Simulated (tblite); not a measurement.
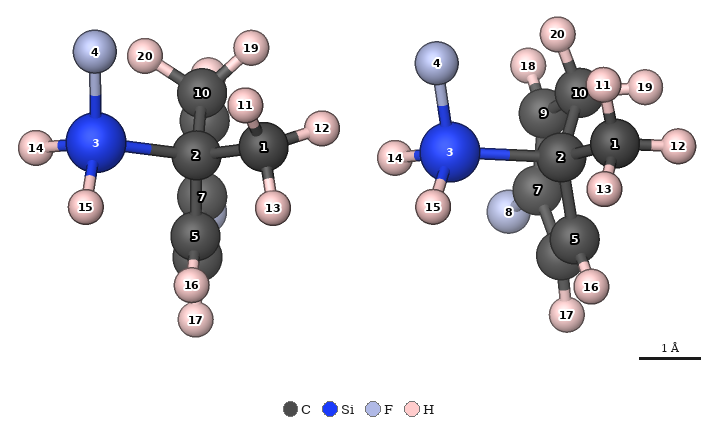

Two geometries of C7H10F2Si, drawn at one scale. One is the start of a relaxation, the other its converged end. Style: ball-and-stick. Shown from a free direction.

Computed with tblite, GFN2-xTB geometry optimisation, gas phase. 

### Which geometry has the lower energy?

The right one is the relaxed one. After 97 geometry steps the energy has fallen by 0.780 eV. The largest move after the best rigid fit is that of an H atom, 1.02 Å. Largest moves by element: H 1.02 Å, F 0.93 Å, C 0.41 Å, Si 0.34 Å. Near-neighbour distances that change, for instance: F–Si 1.693 → 1.614 Å, C–C 1.483 → 1.536 Å, C–Si 1.878 → 1.926 Å, C–H 1.136 → 1.091 Å. Bond angles that change, for instance: C–C–F 124.9° → 116.4°, C–Si–H 105.8° → 113.0°, C–C–C 128.7° → 121.8°. Among other motions, torsion angles change about C–C by about 50°, C–C by about 35°, C–C by about 25°.

The GFN2-xTB geometry optimisation behind this (20 atoms in its input) needed 0.93 s (wall time) on one thread of Arm Neoverse V1, with a peak memory of 0.18 GiB. The host was shared with other jobs.
